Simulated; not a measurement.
**Run report: W$_{4}$HS$_{8}$, single-point calculation (part 1 of 2)**

System: W$_{4}$HS$_{8}$ (slab, 13 atoms in the cell).
Method: DFT PBE+D3(BJ), scalar-relativistic, plane waves, PAW, PAW set soft_1, spin-polarised.

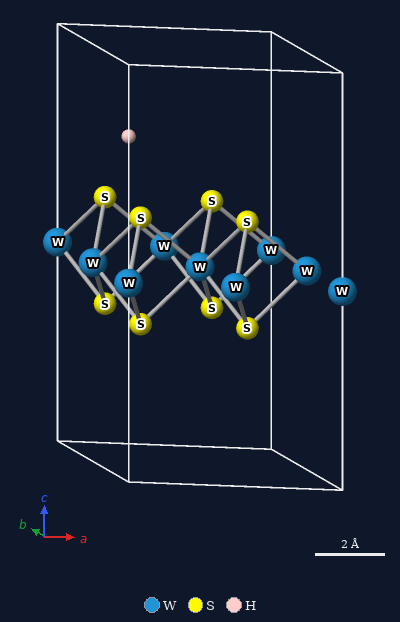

**Figure 1.** The structure (ball-and-stick view of the cell of the calculation, with the vacuum cut short, seen slightly off an axis). An atom can appear more than once, as a periodic image.

### The input
```yaml
crystal:
  lattice:
    - [6.3191978095, 0.0, 0.0]
    - [-3.1595989048, 5.4725858346, 0.0]
    - [0.0, 0.0, 20.1518824825]
  atoms:
    - { symbol: W, position: [0.0, 0.0, 0.2766957998] }
    - { symbol: W, position: [0.0, 0.5, 0.2766957998] }
    - { symbol: W, position: [0.5, 0.0, 0.2766957998] }
    - { symbol: W, position: [0.5, 0.5, 0.2766957998] }
    - { symbol: S, position: [0.1666666667, 0.3333333333, 0.3548989772] }
    - { symbol: S, position: [0.1666666667, 0.8333333333, 0.3548989772] }
    - { symbol: S, position: [0.6666666667, 0.3333333333, 0.3548989772] }
    - { symbol: S, position: [0.6666666667, 0.8333333333, 0.3548989772] }
    - { symbol: S, position: [0.1666666667, 0.3333333333, 0.1984926224] }
    - { symbol: S, position: [0.1666666667, 0.8333333333, 0.1984926224] }
    - { symbol: S, position: [0.6666666667, 0.3333333333, 0.1984926224] }
    - { symbol: S, position: [0.6666666667, 0.8333333333, 0.1984926224] }
    - { symbol: H, position: [0.1666666667, 0.5, 0.4640699196], spin: 1.0 }
basis:
  ecutwfc: 420
kpoints:
  mp_grid: { grid: [6, 6, 1] }
hamiltonian:
  xc: pbe
  pseudopotentials: { kind: paw, paw: { folder: soft_1 } }
  dispersion: d3bj
scf:
  occupations: { method: gaussian, width: 0.05 }
output:
  forces: true
  eigenvalues: true
  populations: true
  write_density: true
  write_potential: true
  elf: true
  volumetric_format: npy
magnetization:
  spin_polarized: true
efield:
  axis: 3
  dipole_correction: true
  ramp_width: 0.04
```

Machine: 2 threads of Intel Xeon (Granite Rapids), 32 GiB of memory available, shared host.

Run as:
```bash
dft run input.yaml --threads 2 --pin off --max-ram 6144MiB --backend cpu --events-out ev --progress --plain --runs-dir out
```

### The program's output
```
Engine: dft, x86_64-unknown-linux-gnu
Pseudopotentials: kind: paw
Pseudopotential: W, paw, valence charge 14, recommended cutoff 420 eV (normal), [file]
Pseudopotential: S, paw, valence charge 6, recommended cutoff 420 eV (normal), [file]
Pseudopotential: H, paw, valence charge 1, recommended cutoff 420 eV (normal), [file]
Functional definition: PBE
  parameter kappa = 0.804
  parameter beta = 0.06672455060314922
  exchange = pbe_x(kappa = kappa, mu = beta*pi^2/3)
  correlation = pbe_c(beta = beta)
Crystal: 13 atoms, lattice volume = 696.900 Å³
Basis set: ecut = 420 eV, 13651 PW (Γ), exchange–correlation on 90×90×270 points (8 copies of the dense FFT grid, shifted against one another)
Bands: 66, of which v1, the nominal top of the filled ones, is band 53 counted from 1 (52 counted from 0)
Symmetry: 1 space group operations
k-points: 20 of 36 (time reversal used)
Non-local potential: W, projectors of the file, l = 0: 3, l = 1: 2, l = 2: 2, l = 3: 1
Non-local potential: S, projectors of the file, l = 0: 2, l = 1: 2, l = 2: 1
Non-local potential: H, projectors of the file, l = 0: 2, l = 1: 1
PAW form: soft (Blöchl's): semilocal exchange-correlation on the pseudo side does not see the compensation charge
PAW one-centre angular grid: W, 590 points (default); XC on 64 Gauss nodes
PAW one-centre angular grid: S, 110 points (default); XC on 64 Gauss nodes
PAW one-centre angular grid: H, 110 points (default); XC on 64 Gauss nodes
Starting moments: Σ|m| = 1 μB on 1 of 13 sites
Initial wavefunctions: pseudopotential atomic-orbital guess
Functional: x = pbe(κ = 0.804, μ = 0.2195149727645171), c = pbe(β = 0.06672455060314922)
SCF iter   1: F=—  HF=-48789.142079 eV  |F-HF|=—  |Δ(HF+E_count)|=         —  Δρ=1.32e-2 (↑1.32e-2 ↓1.31e-2)  dr2=5.46e0  dr2_m=5.70e-3  M=1.000 μB ∫|m|=1.019 μB  β_m=1.00  ethr=3.10e-3  p=0.000 e·Å  D=1.10e-7 V/Å  ΔV_dip=-0.00 eV  dr2_dipole=5.12e-6  V_vac-E_F(+/−)=5.69/5.69 eV  ⟨swp⟩=12.4  Hψ=14606  notcnv=0
efield: sawtooth ramp at fractional position 0.8113 (placed from the atoms, in the widest stretch of the axis that holds none; the zero of the levels goes with the place), width 0.0400; the density the first Hamiltonian is built on has a dipole p = 0.000 e·Å; the dipole correction subtracts the counter field D = 1.10e-7 V/Å, which shifts the + side's vacuum level by -0.00 eV against the − side's; the planar-averaged density in the ramp window peaks in size at 1.2e-7 e/Å³
preconditioner: auto → Resta (q_TF=auto, 1.990 Å⁻¹)  ε∞=2.9  [insulator: Δε(μ)=1.596 eV  Ē_g=8.738 eV  σ=0.050 eV  W_gap=1.00  n_scr=84 (ndim 8)  ℏωp=12.0 eV  f_vac=0.639  D(μ)=0.00/eV (n_scr^D=0)  ε∞_Penn≈2.9  vacuum switching on, ρ_ref=5.5e-3 e/Å³]
spin=Collinear: Resta preconditioning applied to the charge; magnetization (m = ρ↑ − ρ↓) channel mixes plain (no charge-response kernel on spin).
SCF iter   2: F=—  HF=-48788.024016 eV  |F-HF|=—  |Δ(HF+E_count)|=    1.12e0  Δρ=7.94e-3 (↑7.94e-3 ↓7.85e-3)  dr2=1.99e0  dr2_m=2.08e-3  M=1.000 μB ∫|m|=1.032 μB  β_m=1.00  ethr=3.10e-3  p=-0.001 e·Å  D=-1.68e-4 V/Å  ΔV_dip=0.00 eV  dr2_dipole=4.41e-5  V_vac-E_F(+/−)=5.55/5.55 eV  ⟨swp⟩=2.9  Hψ=4642  notcnv=0  defer=274  κ⁻¹=1.0e0(r=1)
SCF iter   3: F=—  HF=-48787.555318 eV  |F-HF|=—  |Δ(HF+E_count)|=   4.69e-1  Δρ=4.01e-3 (↑4.01e-3 ↓3.94e-3)  dr2=3.55e-1  dr2_m=6.40e-4  M=1.000 μB ∫|m|=1.037 μB  β_m=1.00  ethr=1.90e-3  p=-0.006 e·Å  D=-1.58e-3 V/Å  ΔV_dip=0.03 eV  dr2_dipole=5.27e-5  V_vac-E_F(+/−)=5.20/5.17 eV  ⟨swp⟩=2.7  Hψ=3889  notcnv=0  defer=274  κ⁻¹=2.1e-1(r=2)
SCF iter   4: F=—  HF=-48787.489152 eV  |F-HF|=—  |Δ(HF+E_count)|=   6.62e-2  Δρ=1.70e-3 (↑1.70e-3 ↓1.67e-3)  dr2=4.94e-2  dr2_m=1.19e-4  M=1.000 μB ∫|m|=1.039 μB  β_m=1.00  ethr=3.38e-4  p=-0.013 e·Å  D=-3.35e-3 V/Å  ΔV_dip=0.07 eV  dr2_dipole=6.00e-5  V_vac-E_F(+/−)=4.99/4.93 eV  ⟨swp⟩=3.3  Hψ=4574  notcnv=0  defer=274  κ⁻¹=4.4e-3(r=3)
SCF iter   5: F=—  HF=-48787.487566 eV  |F-HF|=—  |Δ(HF+E_count)|=   1.59e-3  Δρ=2.80e-4 (↑2.80e-4 ↓2.69e-4)  dr2=1.82e-3  dr2_m=1.51e-5  M=1.000 μB ∫|m|=1.040 μB  β_m=1.00  ethr=4.70e-5  p=-0.024 e·Å  D=-6.17e-3 V/Å  ΔV_dip=0.12 eV  dr2_dipole=3.85e-6  V_vac-E_F(+/−)=4.92/4.79 eV  ⟨swp⟩=2.2  Hψ=3940  notcnv=0  defer=281  κ⁻¹=7.2e-5(r=4)
SCF iter   6: F=—  HF=-48787.488122 eV  |F-HF|=—  |Δ(HF+E_count)|=   5.56e-4  Δρ=1.88e-4 (↑1.88e-4 ↓1.77e-4)  dr2=6.84e-4  dr2_m=4.34e-6  M=1.000 μB ∫|m|=1.040 μB  β_m=1.00  ethr=1.73e-6  p=-0.024 e·Å  D=-6.22e-3 V/Å  ΔV_dip=0.13 eV  dr2_dipole=6.18e-6  V_vac-E_F(+/−)=4.91/4.79 eV  ⟨swp⟩=3.0  Hψ=5324  notcnv=0  defer=281  κ⁻¹=3.9e-5(r=5)
SCF iter   7: F=—  HF=-48787.488508 eV  |F-HF|=—  |Δ(HF+E_count)|=   3.86e-4  Δρ=8.47e-5 (↑8.47e-5 ↓8.27e-5)  dr2=2.49e-4  dr2_m=5.86e-7  M=1.000 μB ∫|m|=1.040 μB  β_m=1.00  ethr=6.51e-7  p=-0.027 e·Å  D=-6.93e-3 V/Å  ΔV_dip=0.14 eV  dr2_dipole=1.22e-8  V_vac-E_F(+/−)=4.90/4.76 eV  ⟨swp⟩=2.0  Hψ=3814  notcnv=0  defer=281  κ⁻¹=1.3e-5(r=6)
SCF iter   8: F=—  HF=-48787.488424 eV  |F-HF|=—  |Δ(HF+E_count)|=   8.43e-5  Δρ=2.57e-5 (↑2.57e-5 ↓2.43e-5)  dr2=1.31e-5  dr2_m=8.11e-8  M=1.000 μB ∫|m|=1.040 μB  β_m=1.20  ethr=2.37e-7  p=-0.027 e·Å  D=-6.98e-3 V/Å  ΔV_dip=0.14 eV  dr2_dipole=2.00e-7  V_vac-E_F(+/−)=4.90/4.76 eV  ⟨swp⟩=2.0  Hψ=3814  notcnv=0  defer=281
Mixer restart at iter 8: flushing history
spin-set hold released at iteration 8 (site moments contracting): the magnetisation degrees of freedom join the quasi-Newton model from the next iteration; the mixer history was flushed
SCF iter   9: F=—  HF=-48787.488320 eV  |F-HF|=—  |Δ(HF+E_count)|=   1.04e-4  Δρ=1.72e-5 (↑1.71e-5 ↓1.72e-5)  dr2=6.49e-6  dr2_m=2.36e-9  M=1.000 μB ∫|m|=1.040 μB  β_m=0.59  ethr=1.25e-8  p=-0.027 e·Å  D=-7.03e-3 V/Å  ΔV_dip=0.14 eV  dr2_dipole=5.29e-8  V_vac-E_F(+/−)=4.90/4.76 eV  ⟨swp⟩=2.0  Hψ=3789  notcnv=0  defer=281
density mixer auto → msr1: gapped (density of states about μ 0.07 of a free-electron gas's, 84 screened modes)
SCF iter  10: F=—  HF=-48787.488322 eV  |F-HF|=—  |Δ(HF+E_count)|=   2.42e-6  Δρ=8.55e-6 (↑8.04e-6 ↓8.55e-6)  dr2=4.58e-6  dr2_m=5.32e-8  M=1.000 μB ∫|m|=1.041 μB  β_m=0.50  ethr=6.19e-9  p=-0.027 e·Å  D=-7.10e-3 V/Å  ΔV_dip=0.14 eV  dr2_dipole=9.93e-8  V_vac-E_F(+/−)=4.90/4.76 eV  ⟨swp⟩=2.0  Hψ=3555  notcnv=0  defer=281
SCF iter  11: F=—  HF=-48787.488322 eV  |F-HF|=—  |Δ(HF+E_count)|=   3.46e-7  Δρ=4.20e-6 (↑3.42e-6 ↓4.20e-6)  dr2=2.36e-7  dr2_m=6.27e-8  M=1.000 μB ∫|m|=1.041 μB  β_m=0.72  ethr=4.37e-9  p=-0.027 e·Å  D=-7.14e-3 V/Å  ΔV_dip=0.14 eV  dr2_dipole=1.16e-9  V_vac-E_F(+/−)=4.90/4.76 eV  ⟨swp⟩=2.0  Hψ=3405  notcnv=0  defer=281
SCF iter  12: F=—  HF=-48787.488322 eV  |F-HF|=—  |Δ(HF+E_count)|=   5.22e-7  Δρ=2.66e-6 (↑2.66e-6 ↓2.46e-6)  dr2=6.86e-7  dr2_m=2.52e-9  M=1.000 μB ∫|m|=1.040 μB  β_m=0.72  ethr=9.52e-11  p=-0.027 e·Å  D=-7.14e-3 V/Å  ΔV_dip=0.14 eV  dr2_dipole=7.33e-8  V_vac-E_F(+/−)=4.90/4.76 eV  ⟨swp⟩=22.7  Hψ=24770  notcnv=0
SCF iter  13: F=-48787.488322 eV  HF=-48787.488322 eV  |F-HF|=6.53e-9  |Δ(HF+E_count)|=   5.87e-8  Δρ=5.39e-7 (↑5.21e-7 ↓5.39e-7)  dr2=1.33e-8  dr2_m=5.79e-10  M=1.000 μB ∫|m|=1.040 μB  ethr=9.52e-11  p=-0.028 e·Å  D=-7.16e-3 V/Å  ΔV_dip=0.14 eV  dr2_dipole=1.06e-9  V_vac-E_F(+/−)=4.90/4.76 eV  ⟨swp⟩=9.4  Hψ=20058  notcnv=0
SCF 1 converged in 13 iterations: F = -48787.488322 eV  dr2 = 1.33e-8
  greatest PAW one-centre occupation: 0.999 electrons in one spin orbital (limit 2), on the W atom at site 0 (counted from 0), in its partial waves of l = 0
```

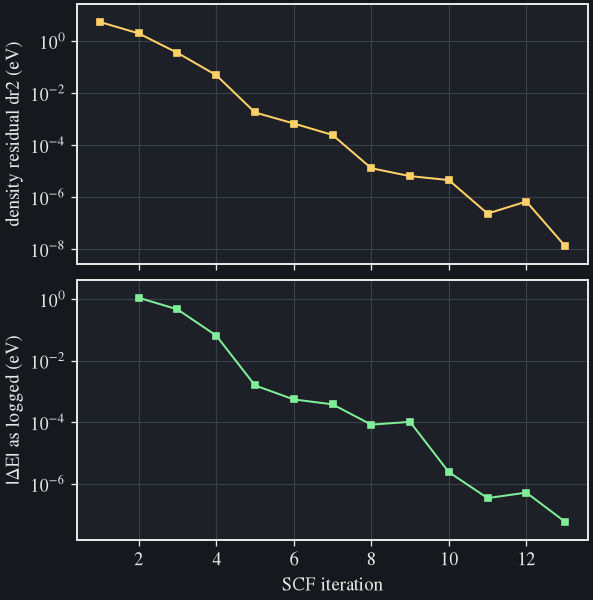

**Figure 2.** Convergence of the self-consistent field: density residual dr2 and size of the energy change against the SCF iteration. The residual comes down, with one marked jump up, by a factor of about 3, at step 12.

```
WARN: The output density's exchange-correlation potential varies sharply where the density is thin. Do not read a vacuum level from v_tot or v_xc, or from such a field of the output density. On a cell that repeats whose density bears no net charge and no dipole along the vacuum's axis use v_es (v_loc + v_h of the components); under efield.dipole_correction with no amplitude use v_es + v_field, which holds any external_charges[].barrier, or the levels of the report's work_function block, which leave it out; under a non-zero efield.amplitude the vacuum is tilted and has no level; on a cell that repeats and bears such a dipole with no correction it is tilted too, and efield.dipole_correction with no amplitude gives each side of its ramp a level where efield: is served; in a cell that repeats whose density bears a net charge (total_charge, or a fill off its count) it is curved and has none; of a slab under crystal.periodic whose density bears no net charge use v_es, which has a level on each side, short of where the two are joined; of another it falls or rises all the way out and has none; of a slab beside external_charges read slab_vacuum_level instead, which it has where they leave it neutral. The grid or the basis barely resolves most such structure, and the values can differ between equally converged runs; as a rule a tighter scf.convergence.dr2_threshold does not remove it. Where the density itself ripples (under the LDA too) a higher basis.ecutwfc lessens it. The files hold the spikes' plane waves up to the density's cutoff. Files: v_tot_of_output_density and the like, and their columns of v_z.tsv (output.write_potential); v_xc_of_output_density and the like, and their columns of v_comp_z.tsv (output.write_potential_components). Measured: with its Gaussian average of σ = 0.25 Å subtracted twice, the exchange-correlation potential is over 0.1 eV at 258 of the grid points where the equally averaged density (valence and model cores) is under 1e-3 e/Å³, and 0.352 eV at the most among them, at an averaged density of 8.2e-4 e/Å³. The input density's (outcome.potential() and, of a run that writes arrays, v_tot and v_xc) is over 0.1 eV, so measured, at 225 points of its own thin density, 0.350 eV at the most. See output.write_potential in the manual, Limitations
SCF converged after 13 iterations
Magnetization: 1.0000 μB (53.0000 up, 52.0000 down)
Absolute magnetization: 1.0409 μB (∫|ρ↑−ρ↓|, with the PAW one-centre terms)
Spin contamination: 0.0030 ħ² per cell (⟨S²⟩ above its minimum at these occupations)
Per-site moments (μB) at R_I (Å): [(0.026774218780918676, 0.9943970421719139), (-0.00039272585663564547, 0.9943970421719142), (0.0016852250403141748, 0.9943970421719139), (0.004887781109369258, 0.9943970421719139), (0.03019155883371752, 0.9943970421719142), (0.007315010207762059, 0.9943970421719139), (0.004579141388178586, 0.9943970421719144), (0.005157220964071164, 0.9943970421719142), (0.0026854898403268273, 0.9943970421719139), (0.00037268772210685073, 0.9943970421719139), (0.0006311987823817622, 0.9943970421719142), (0.000513680761356911, 0.9943970421719139), (0.7153591694663559, 1.0061304977788874)]
Free energy (F): -48787.488322 eV
Harris-Foulkes:  -48787.488322 eV  (|F-HF|=6.53e-9)
Internal energy: -48787.488322 eV  (E = F + TS)
E sigma→0 (E₀):  -48787.488322 eV
Fermi energy:    0.338023 eV
Dipole field:    D = -0.007139 V/Å  (p = -0.027494 e·Å, saw-weighted, corrected)
Work function:   Φ+ = 4.8995 eV   Φ− = 4.7557 eV
```

The PBE+D3(BJ) single point behind this (13 atoms in its input) took 81 s on 2 threads of Intel Xeon 6975P-C (Granite Rapids). The machine was shared, and the program was a development build.
